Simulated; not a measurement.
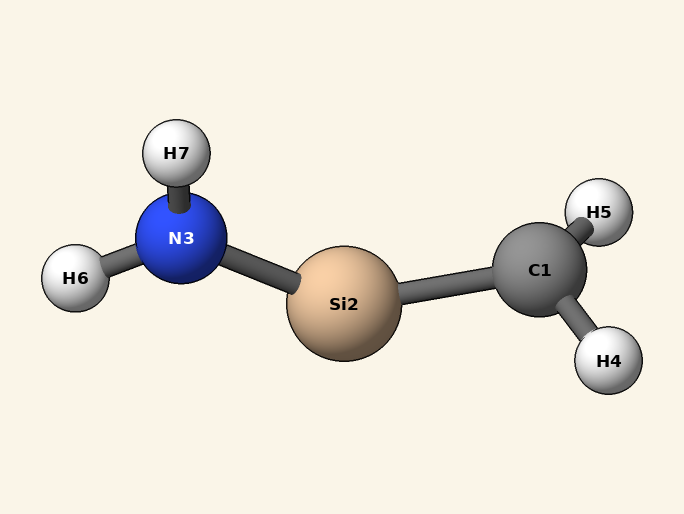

The questions are on Mulliken charges. Charge +1, singlet. The computed structure is the end point of a PBE-D4/def2-SVP optimisation. No frequency run is at hand to confirm it as a minimum. Level of theory: RKS PBE-D4/def2-SVP.

Which atom carries the highest charge (most positive or least negative)?

Si2 (0.64 e).

And the lowest?

N3 (−0.24 e).

List the Mulliken charges.

```json
{"atom": "C1", "value (e)": "−0.22"}
{"atom": "Si2", "value (e)": "0.64"}
{"atom": "N3", "value (e)": "−0.24"}
{"atom": "H4", "value (e)": "0.18"}
{"atom": "H5", "value (e)": "0.18"}
{"atom": "H6", "value (e)": "0.22"}
{"atom": "H7", "value (e)": "0.23"}
```

Mulliken values depend strongly on the basis set and can even reverse the polarity of a bond.

The run behind this (7 atoms in its input) took 7.5 s of wall time on 2 threads of Arm Neoverse V2. The command was `dft run in.yaml --threads 2 --pin off --events-out ev --progress --plain --max-ram 4352MiB`. The host was shared, and the program was a development build.
